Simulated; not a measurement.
CH₅FGeO₂

Input

```
crystal:
  periodic: [false, false, false]
  atoms:
    - {symbol: C, position_ang: [0.281309, 0.448409, 0.233952]}
    - {symbol: F, position_ang: [2.409334, -0.762678, 1.989192]}
    - {symbol: Ge, position_ang: [2.129624, 0.412215, 0.730302]}
    - {symbol: O, position_ang: [2.608309, 1.990877, 1.331191]}
    - {symbol: O, position_ang: [3.248499, -0.092603, -0.537939]}
    - {symbol: H, position_ang: [0.182292, 0.872151, -0.774807]}
    - {symbol: H, position_ang: [-0.127861, -0.570652, 0.242077]}
    - {symbol: H, position_ang: [-0.275047, 1.073417, 0.945521]}
    - {symbol: H, position_ang: [3.565312, 2.092850, 1.382536]}
    - {symbol: H, position_ang: [3.714839, -0.900264, -0.293031]}
basis:
  gaussian:
    orbitals: def2-TZVPD
hamiltonian:
  xc: pbe0
output: {forces: true, orbitals: {seedname: orbitals}}
```

Launched as:

```sh
dft run input.yaml --threads 2 --pin off --max-ram 4350MiB --events-out events.jsonl --progress --plain --runs-dir runs
```

Geometry: PBE0-D3(BJ)/def2-SVP.

The calculation used isolated molecule in a Gaussian basis; Kohn-Sham density functional theory, functional PBE0.

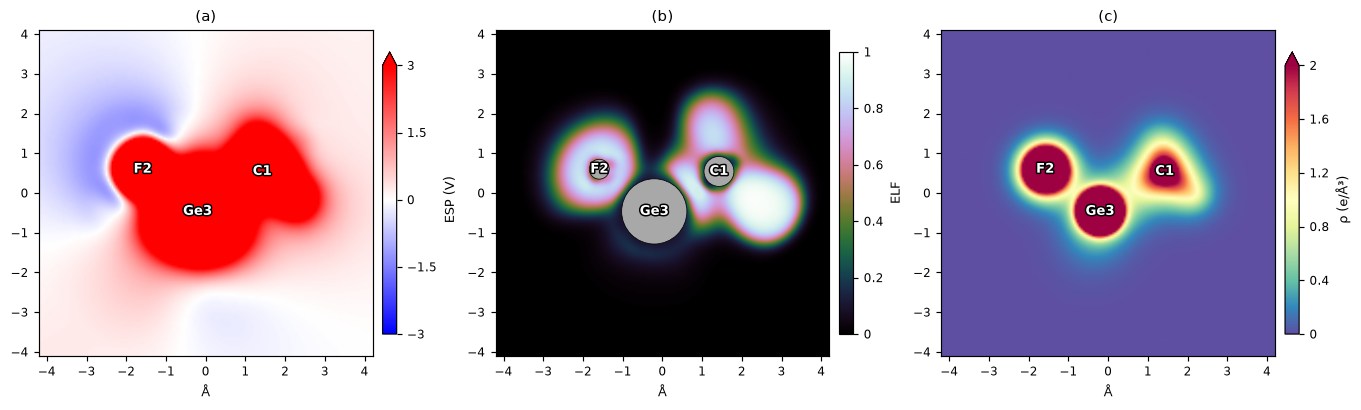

Figure 1. (a) molecular electrostatic potential; (b) ELF; (c) total electron density on the plane of atoms C1, Ge3 and F2. Grey discs cover the atomic cores in the ELF map.

What do the fields say about this system?

Answer. Atoms in the plane: C, F and Ge. Ge–F (1.74 Å): ρ is about 0.97 e/Å³ halfway; the ELF peaks at about 0.80 in the valence shell of F, 0.5 Å from its nucleus, and is about 0.25 at the midpoint. C–Ge (1.91 Å): the density is about 0.95 e/Å³ at the midpoint; the ELF peaks at about 0.90 in the valence shell of C, 0.7 Å from its nucleus, and is about 0.70 at the midpoint. The ELF also peaks beside F2, away from the bonds: lone-pair regions. In this plane, outside the dense part of the molecule, the potential is most negative (−1.2 V) near F2.

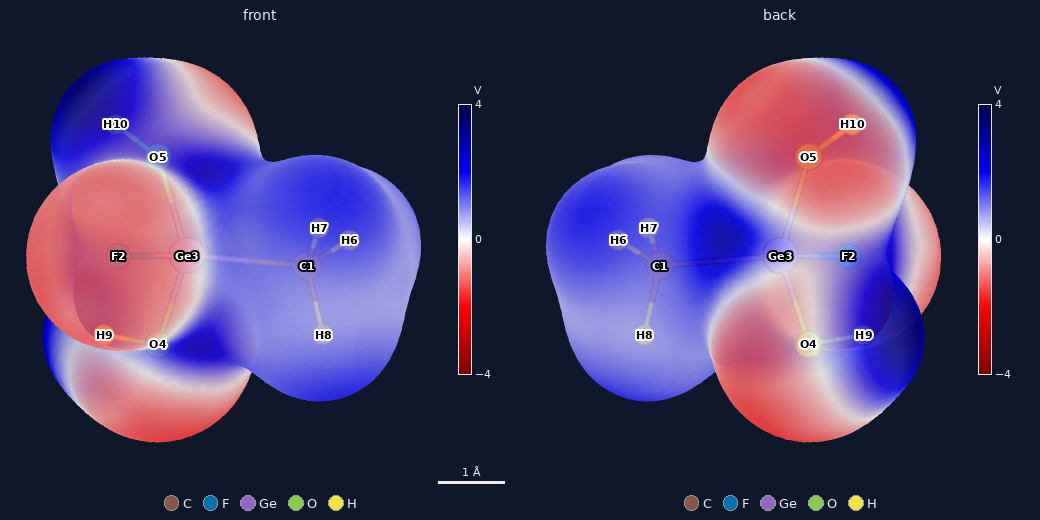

Figure 2. The electrostatic potential painted on the density surface at 0.004 e/bohr³, seen from the front and from behind; red is negative and blue positive.

Which sites attract a positive test charge, and which a negative one?

Answer. A positive charge is drawn to the negative regions and a negative charge to the positive ones. The most negative region (about −1.4 V) lies over O4 and O5, the most positive (about +3.5 V) over H9 and H10.

How polar is the molecule by this calculation?

Answer. Its dipole moment is 1.06 D.

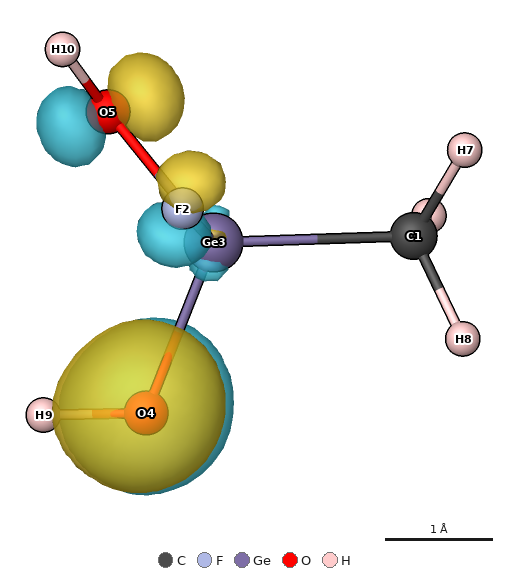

Figure 3. The HOMO−1 at ±0.2 Å⁻³ᐟ² (yellow and cyan are the two phases), seen across its widest extent.

Describe this orbital and give its energy.

Answer. It lies mainly on O4 (about 70 %), Ge3 (about 10 %) and O5 (about 10 %); largely a lone pair of O4. Its energy is −9.55 eV.

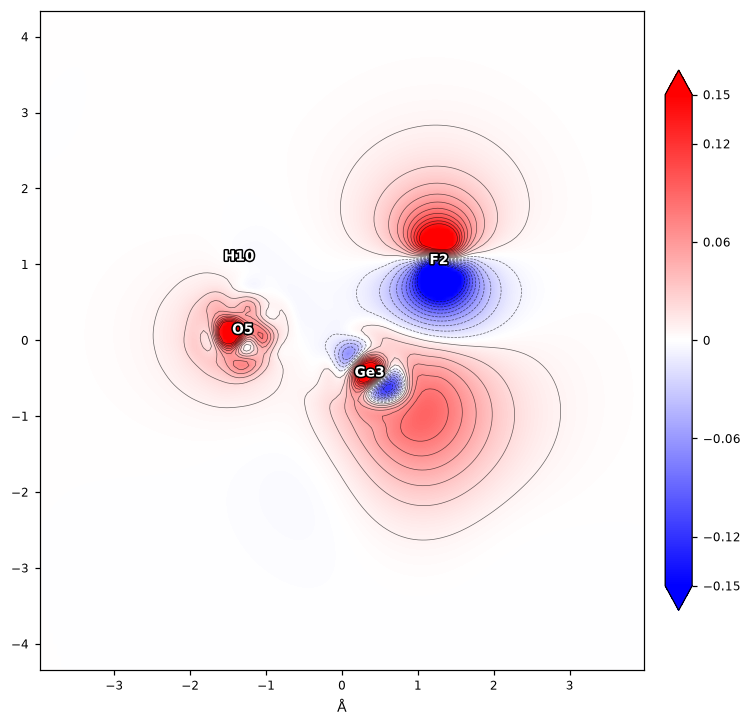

Figure 4. The HOMO on the plane of atoms Ge3, O5 and H10 (values in Å⁻³ᐟ²; the overall sign is arbitrary).

Describe this orbital and give its energy.

Answer. It lies mainly on O5 (about 50 %), O4 (about 20 %), Ge3 (about 10 %) and C1 (about 10 %); largely a combination of lone pairs on O5 and O4. Its energy is −9.08 eV.

The run behind this (10 atoms in its input) took 21 s on 2 threads of Intel Xeon at 2.5 GHz (Skylake/Cascade Lake). The host was shared, so the time is rough. The program was a development build.
